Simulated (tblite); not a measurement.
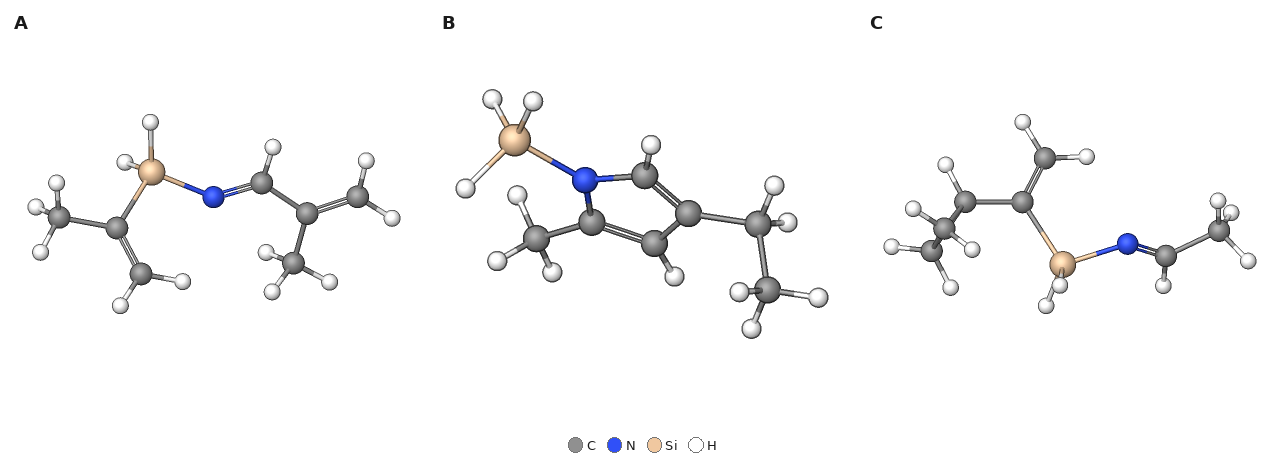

Figure made from data computed with tblite.

```xyz
22
charge 0, multiplicity 1
C     0.3300   -1.7667    0.5125
C     0.8717   -0.5961    0.1866
Si   -0.2074    0.8306   -0.4243
N    -1.8114    0.3595   -0.0338
C    -2.8523    0.1735   -0.6987
C    -4.1338   -0.2401   -0.0622
C     2.3321   -0.4182    0.2984
C     3.0945    0.5141   -0.6033
C     2.9267    0.8553    0.8396
H     0.9242   -2.6006    0.8591
H    -0.7323   -1.9313    0.4575
H    -0.0452    2.0635    0.3515
H     0.0677    1.1033   -1.8480
H    -2.9012    0.3040   -1.7898
H    -4.8868    0.5285   -0.2316
H    -3.9956   -0.3852    1.0053
H    -4.4935   -1.1612   -0.5190
H     2.8530   -1.3287    0.5812
H     2.5414    1.0868   -1.3297
H     4.0684    0.1980   -0.9471
H     2.2550    1.6562    1.1021
H     3.7842    0.7741    1.4912
```

**Which picture belongs to the input above?**

C. The file holds C7H13NSi, `C=C([SiH2]/N=C/C)C1CC1`.

Cost: 3 timed runs behind this (inputs of 22 atoms) took 1.7 to 1.8 s of wall time each, on one thread of Arm Neoverse N1. The hosts were shared with other jobs, which can slow a run.
